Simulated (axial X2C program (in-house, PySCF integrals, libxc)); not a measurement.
**Relativistic diatomic calculation for AtGa⁺**

System: AtGa⁺, single determinant with M_S = 1/2 and |Λ| = 1.
Method: PBE50, spin-free X2C-1e, At dyall-cv3z, Ga dyall-cv3z (cores contracted) (axial X2C program (in-house, PySCF integrals, libxc)).

## Input file
```
{"zs": [85, 31], "q": 1, "bas": ["dyall-cv3z", "dyall-cv3z"], "levels": ["PBE0", "HF", "PBE50"], "cc": true, "r0": 2.71, "thr": -1.0, "nmax": 90, "npts": 10, "nst": 2, "ntry": 6}
```

The line is the task of a batch: nuclear charges, charge, bases, the levels to run, a first guess of the distance and further settings. This report covers PBE50 without spin-orbit coupling. The log is that of the reference distance 3.178 Å.

Launched within a batch (the task file carries these settings):
```bash
python <driver script> task.json out
```

## The program's output
```
spin-free X2C-1e  PBE50
basis functions 256  fitting functions 1444  grid points 5804
iter        total energy     max residual
   1     -24816.771565215     2.40e-01
   2     -24816.777324986     9.03e-03
   3     -24816.777408424     2.83e-02
   4     -24816.777759726     7.14e-04
   5     -24816.777760268     7.95e-04
   6     -24816.777762750     2.81e-05
   7     -24816.777762759     1.17e-05
converged
one-electron -34782.54907052  Coulomb 10023.37102720  exact exchange -244.53651265  xc functional -251.82404719  nuclear repulsion 438.76084039
```

## The points of the curve

| R (Å) | E (hartree) | dipole (D; origin at the first atom, positive when the second is positive) | highest filled (eV) | lowest empty (eV) |
| --- | --- | --- | --- | --- |
| 2.987 | −24816.776661 | 8.93 | −13.62 | −9.64 |
| 3.083 | −24816.777616 | 9.65 | −13.58 | −9.46 |
| 3.178 | −24816.777763 | 10.37 | −13.45 | −9.29 |
| 3.289 | −24816.777212 | 11.19 | −13.26 | −9.10 |
| 3.401 | −24816.776137 | 12.01 | −13.09 | −8.93 |
| 3.543 | −24816.774306 | 13.04 | −12.88 | −8.72 |

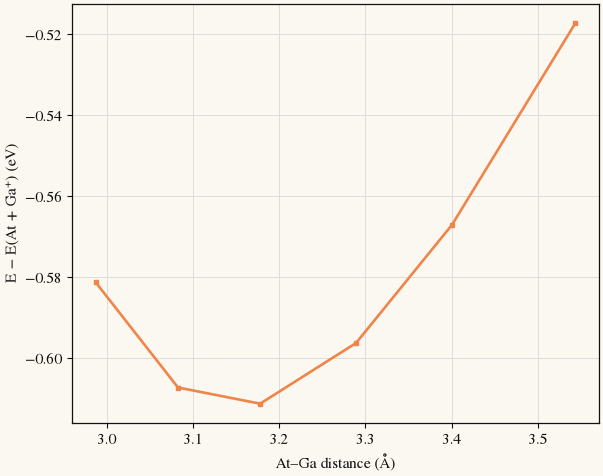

Fig. 1: Energy at 6 bond lengths, for one set of occupations held fixed; the line joins the points. A polynomial of degree 4 through 6 points gives rₑ = 3.150 Å, ωₑ = 99.99 cm⁻¹, ωₑxₑ = 0.44 cm⁻¹ and Bₑ = 0.03273 cm⁻¹. The minimum lies 0.61 eV below At + Ga⁺, each computed as one determinant at the same level.

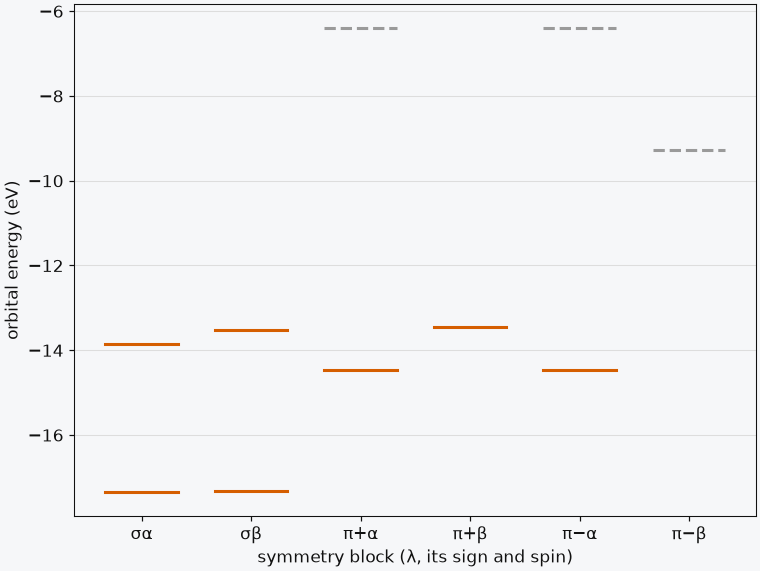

Fig. 2: Orbital energies near the frontier at 3.18 Å, filled (solid) and empty (dashed); a label such as π−α means λ = −1 and α spin. The highest filled orbital (π+β; 97 % At p) lies at −13.45 eV, the lowest empty one (π−β; 94 % At p, 4 % Ga p) at −9.29 eV.

## Key numbers

- outcome: converged
- bond length rₑ: 3.150 Å
- ωₑ: 99.99 cm⁻¹
- energy at the minimum: −24816.77779 hartree
- depth below the fragments: 0.61 eV
- largest ⟨S²⟩ along the curve: 0.75
- hardware: 1 thread of AMD EPYC (Zen 3), 24 GiB of memory available, shared host
- wall time: 6.2 s
- peak memory: 0.71 GiB

## Notes

To bear in mind: 6 of the 10 points asked for were kept.
